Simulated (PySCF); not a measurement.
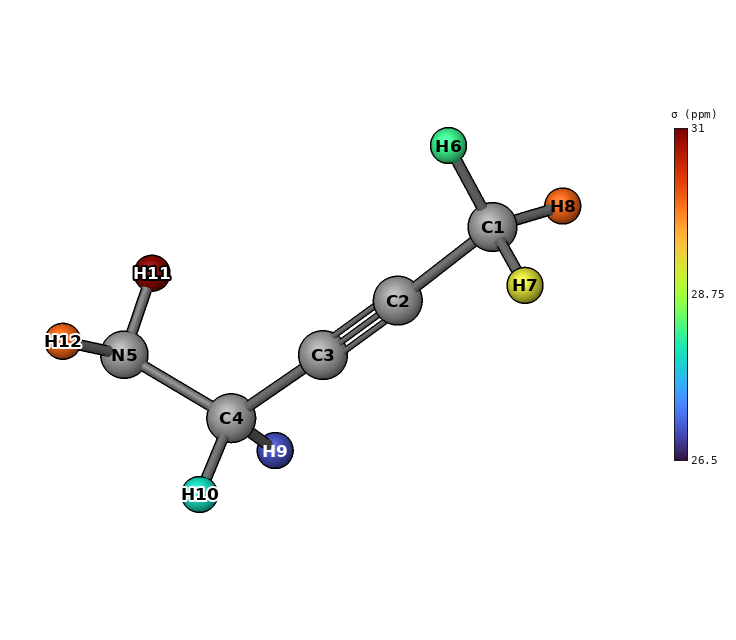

Atoms are coloured by their isotropic NMR shieldings (H only, the others grey). Geometry: a frame of a GFN2-xTB molecular-dynamics simulation, not a minimum. Level of theory: GIAO PBE0/pcSseg-1 NMR shielding, non-relativistic, gas phase (PySCF 2.14.0).

Give the isotropic NMR shieldings of the H atoms atom by atom.

```csv
atom,σ (ppm)
H6,28.25
H7,29.16
H8,30.02
H9,26.90
H10,27.93
H11,30.88
H12,30.03
```

Cost: the PBE0/pcSseg-1 NMR shielding run behind this (12 atoms in its input) took 18 s of wall time on one thread (processor not recorded).
